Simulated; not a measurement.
**HOPSi (SMILES O1[Si]#[PH]1): density, localisation and related maps**

```xyz
4

O     0.9198   -0.0222   -0.8064
P    -0.7440   -0.3907   -0.2175
Si    0.5316    1.4962   -0.2788
H    -1.4275   -0.1164   -1.4485
```

Geometry: B3LYP-D3(BJ)/6-311G**.

Method: isolated molecule in a Gaussian basis; Kohn-Sham density functional theory, functional PBE0.

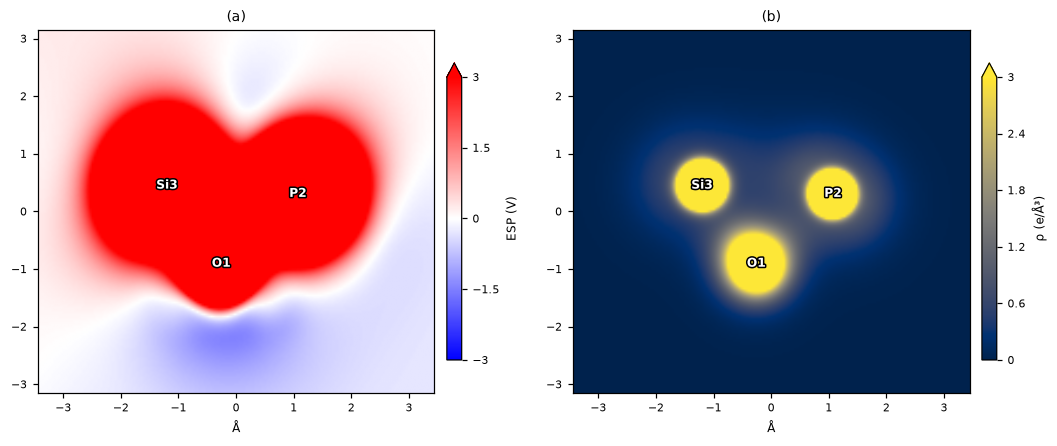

Figure 1. (a) electrostatic potential; (b) total electron density on the plane of atoms P2, O1 and Si3.

Interpret the plot.

Answer. Atoms in the plane: O, P and Si.
Si–O (1.65 Å): the density is about 1.2 e/Å³ at the midpoint.
P–O (1.80 Å): ρ is about 0.97 e/Å³ halfway, with its minimum of 0.84 e/Å³ about 0.7 Å from P.
Si–P (2.28 Å): ρ at the midpoint is about 0.58 e/Å³.
In this plane, outside the dense part of the molecule, the potential is most negative (−1.5 V) near O1.

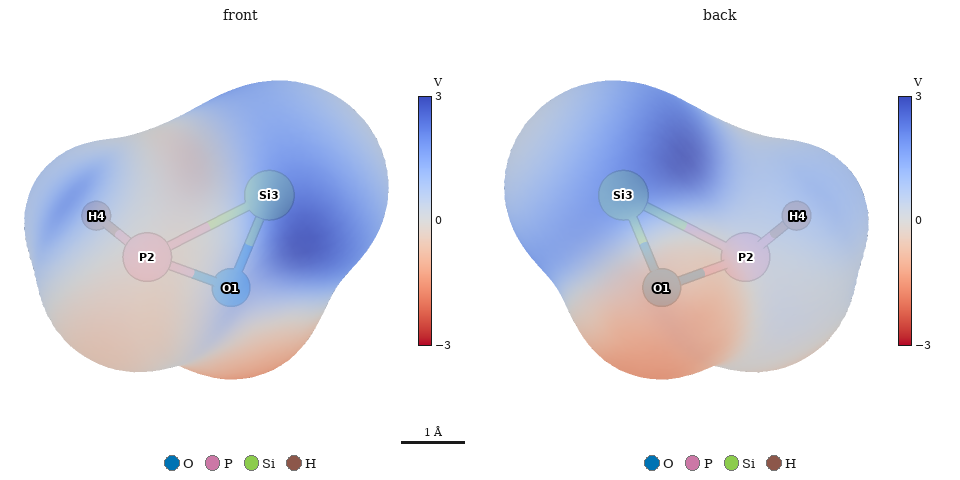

Figure 2. The electrostatic potential painted on the density surface at 0.004 e/bohr³, seen from the front and from behind; the colour scale runs from red (negative) to blue (positive).

Which sites attract a positive test charge, and which a negative one?

Answer. A positive charge is drawn to the negative regions and a negative charge to the positive ones. The most negative region (about −1.4 V) lies over O1, the most positive (about +2.9 V) over Si3. O1 is a likely acceptor of a hydrogen bond.

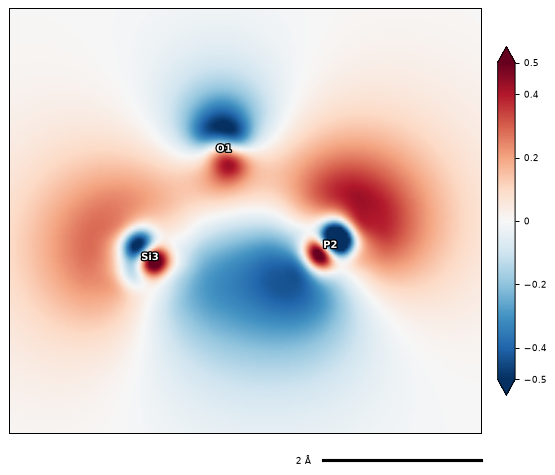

Figure 3. The HOMO on the plane of atoms O1, P2 and Si3 (values in Å⁻³ᐟ²; the overall sign is arbitrary).

Describe this orbital and give its energy.

Answer. Its weight (Hirshfeld) is mainly on P2 (about 55 %), Si3 (about 35 %) and O1 (about 10 %). Its energy is −6.66 eV.

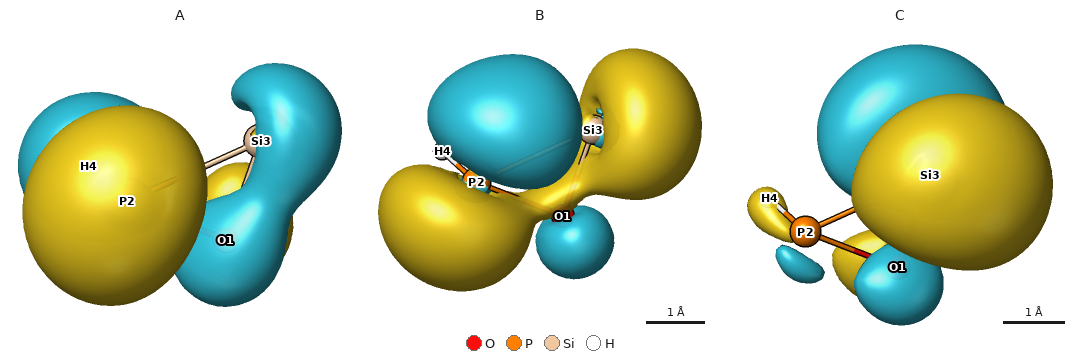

Figure 4. Three frontier orbitals at ±0.08 Å⁻³ᐟ² (yellow and cyan are the two phases), in no order.

Order the three orbitals by energy and name them.

Answer. A is the HOMO−1 (−8.04 eV). It lies mainly on P2 (about 55 %), O1 (about 20 %), H4 (about 15 %) and Si3 (about 10 %). B is the HOMO (−6.66 eV). It lies mainly on P2 (about 55 %), Si3 (about 35 %) and O1 (about 10 %). C is the LUMO (−2.54 eV). It lies mainly on Si3 (about 85 %) and O1 (about 10 %).

What is the HOMO–LUMO gap?

Answer. 4.12 eV between the orbital energies.

Cost: the run behind this (4 atoms in its input) took 8.7 s of wall time on one thread of Intel Xeon at 2.5 GHz (Skylake/Cascade Lake). The command was `dft run input.yaml --threads 1 --pin off --max-ram 2610MiB --events-out events.jsonl --progress --plain --runs-dir runs`. The host was shared with other jobs. The program was a development build.
